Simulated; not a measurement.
# S on the N site in BN: how the atoms around it move

S on the N site in BN, a crystal with space group F4̄3m: charge state −1, in a supercell of 128 atoms whose total spin moment was set to 2 μB. The atoms were relaxed with r²SCAN.

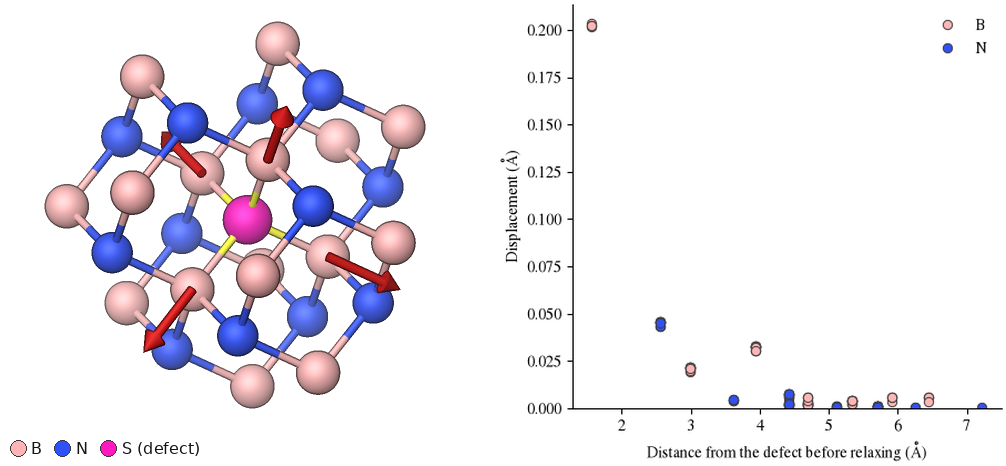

Left: the surroundings of the defect before relaxing, with arrows 7 times as long as the displacements. Right: how far each other atom moves.

The nearest neighbours of the S atom are four B. Their distance from it grows from 1.56 to 1.77 Å on average. The largest displacement of another atom is 0.20 Å; beyond 5.1 Å, half the shortest distance between a defect and its periodic image, no atom moves by more than 0.01 Å.

The run (relaxation of atoms, r2SCAN, spin-polarised, B64SN63, 128 atoms, charge -1, k-mesh 1×1×1, cutoff 500 eV) took 3.4 min on 8 threads of Arm Neoverse V2, shared host.
